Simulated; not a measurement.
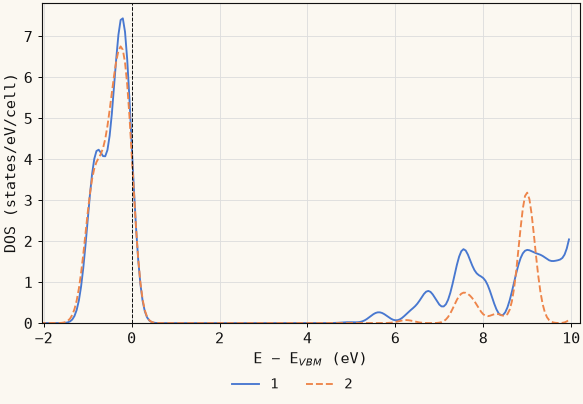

Total densities of states of NaCl, space group F-43m, 2 atoms in the cell, zincblende type, by two methods on the same cell. The curves are built from the levels of the k mesh with Gaussians 0.4 eV wide, which also blur the band edges. Each is counted from its own valence-band top.

Which curve is which? The methods: HSE06, PBE.

1 is PBE; 2 is HSE06. PBE gives a gap of 4.94 eV and HSE06 gives a gap of 6.25 eV.

The meshes differ, so part of the difference in shape comes from the coarser one.

Settings. PBE: DFT, PBE, plane waves, PAW, no spin polarisation, 6×6×6 k mesh, 420 eV cutoff. HSE06: DFT, HSE06, plane waves, PAW, no spin polarisation, 4×4×4 k mesh, 420 eV cutoff.

Wall time of the runs with 2 atoms in the input: PBE single point, 0.6 s; HSE06 single point, 4.2 s. They ran on 4 threads of Arm Neoverse V1. This isn't a like-for-like benchmark. The hosts were shared with other jobs. The program was a development build.
